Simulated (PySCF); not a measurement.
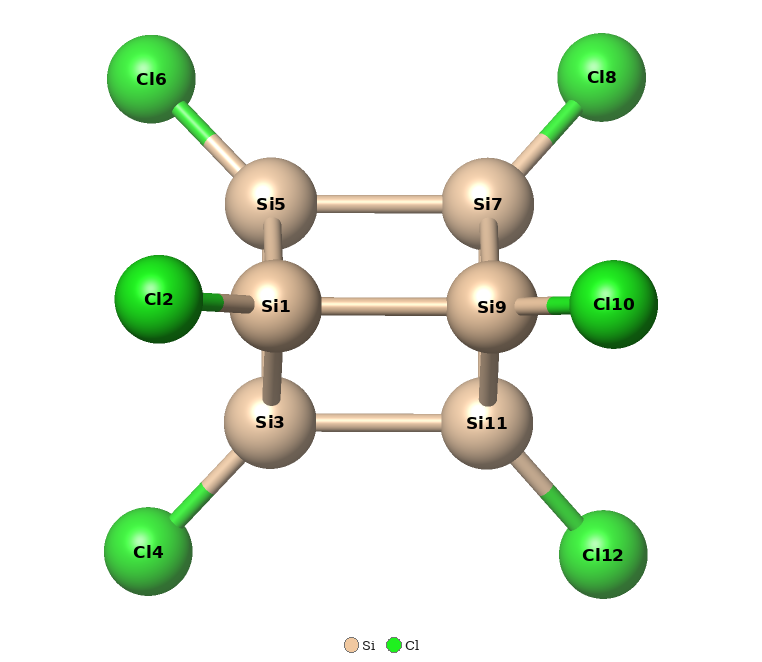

The computed structure is the end point of a PBE0-D3(BJ)/def2-SVP optimisation. No frequency run is at hand to confirm it as a minimum. Method: B3LYP/pcJ-1 indirect spin-spin coupling, non-relativistic, gas phase (PySCF 2.14.0). Isotopes: 29Si.

Give the spin–spin coupling constants of these pairs, with the number of bonds between them: Si1/Si9, Si3/Si5, Si5/Si7, Si9/Si11, Si1/Si11, Si3/Si9.

```csv
pair,bonds apart,J (Hz)
"Si1, Si9",1,−70.0
"Si3, Si5",1,−15.6
"Si5, Si7",1,−65.8
"Si9, Si11",1,−13.9
"Si1, Si11",2,−14.9
"Si3, Si9",2,−14.8
```

Run time: the B3LYP/pcJ-1 indirect spin-spin coupling run behind this (12 atoms in its input) needed 3.9 min on 2 threads of Intel Xeon Platinum 8259CL, with a peak memory of 2.5 GiB. The host was shared with other jobs.
